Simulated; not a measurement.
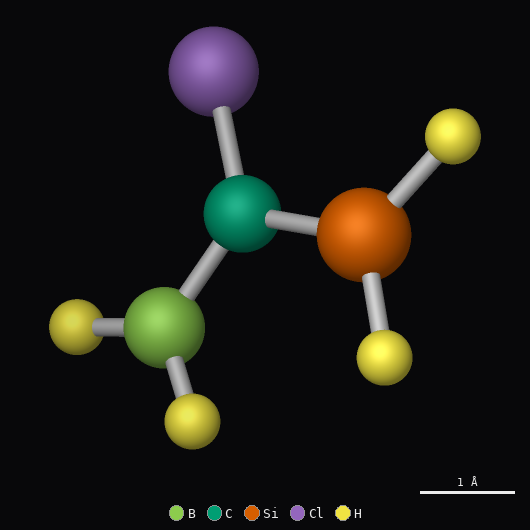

> Count the atoms of each element.

CH₄BClSi, 8 atoms: 1 carbon, 4 hydrogen, 1 boron, 1 chlorine and 1 silicon.

> Count the bonded pairs by element.

2 B–H, 2 Si–H, 1 C–B, 1 C–Si, 1 C–Cl. Sticks follow a distance rule.

The parts below concern this one geometry. Atoms keep their numbers from picture to picture. The computed structure is the end point of a PBE0-D4/def2-TZVP optimisation. No frequency run is at hand to confirm it as a minimum.

## Symmetry

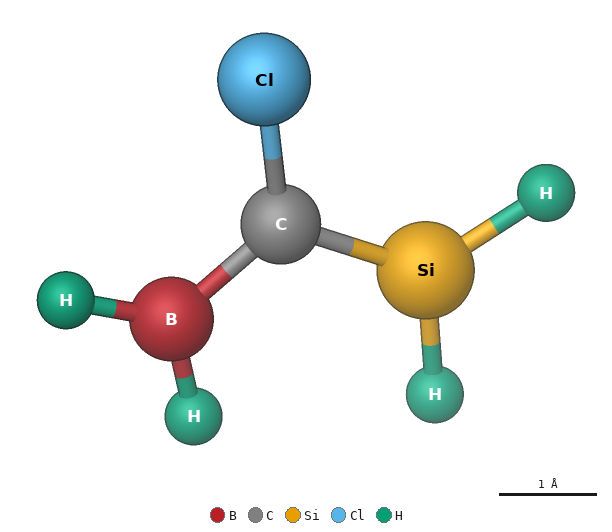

Atoms fade into the background with distance from the viewer. No frequency run is at hand to confirm it as a minimum. Masses are those of the most abundant isotopes; constants are for the rigid equilibrium geometry.

> Classify the rotor and give the rotational constants (MHz).

An asymmetric top (Cs): A = 7241, B = 3209, C = 2223 MHz. Ray's parameter κ is −0.61, nearer the prolate limit.

## Electronic properties

No frequency run is at hand to confirm it as a minimum. Level of theory: RKS PBE0-D4/def2-TZVPP.

> Estimate the HOMO–LUMO gap.

4.36 eV.

> What is the HOMO energy (Kohn–Sham orbital)?

−7.02 eV.

> Give the dispersion correction at this level.

−16.3 kJ/mol.

## Dipole moment

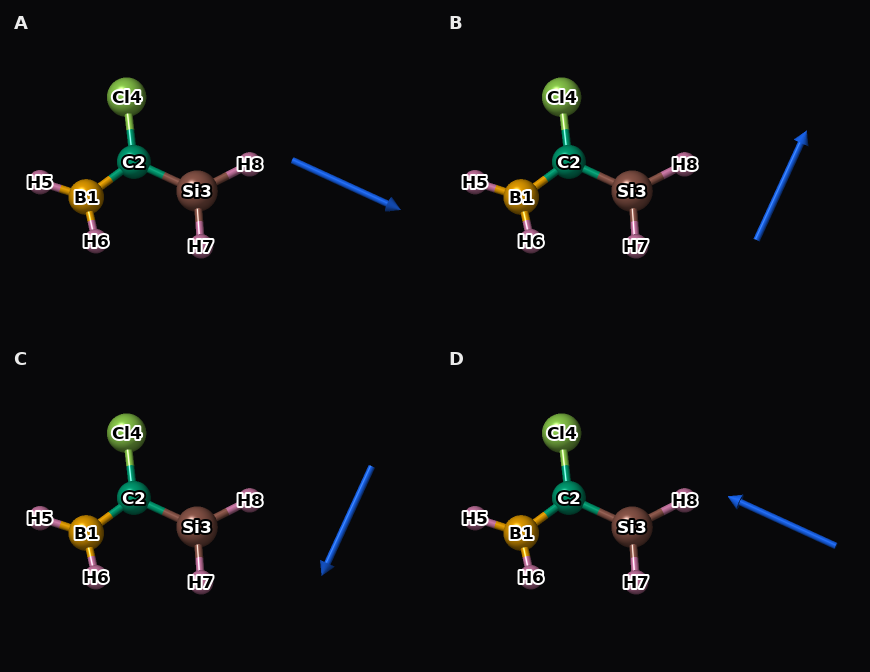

The same molecule four times, each with an arrow. No frequency run is at hand to confirm it as a minimum. Method: RKS PBE0-D4/def2-TZVP.

> Which arrow points along the dipole moment, from the negative to the positive end?

A. The dipole moment is 3.12 D; it points from the side of H5 to the side of H7, H8 (the outermost atoms at the two ends).

## Charges

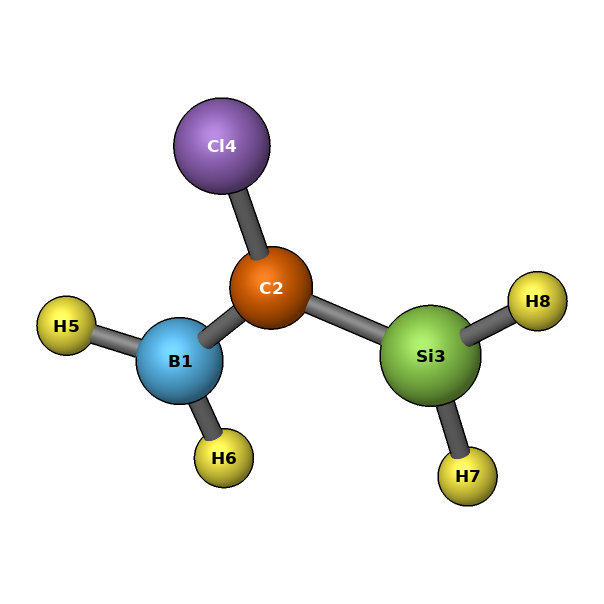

The questions are on Mulliken charges. No frequency run is at hand to confirm it as a minimum. Method: RKS PBE0-D4/def2-TZVP.

Give the Mulliken charges atom by atom.

```json
{"atom": "B1", "value (e)": "−0.10"}
{"atom": "C2", "value (e)": "−0.07"}
{"atom": "Si3", "value (e)": "0.19"}
{"atom": "Cl4", "value (e)": "−0.10"}
{"atom": "H5", "value (e)": "0.02"}
{"atom": "H6", "value (e)": "0.00"}
{"atom": "H7", "value (e)": "0.04"}
{"atom": "H8", "value (e)": "0.02"}
```

Mulliken values depend strongly on the basis set and can even reverse the polarity of a bond.

Wall times with 8 atoms in the input: PBE0-D4/def2-TZVPP, 3.7 s; PBE0-D4/def2-TZVP, 36 s. They ran on 2 threads of Arm Neoverse V1. Launch command: `dft run in.yaml --threads 2 --pin off --events-out ev --progress --plain --max-ram 4352MiB`. The times give a sense of scale, and aren't a controlled comparison. The hosts were shared, and the program was a development build.
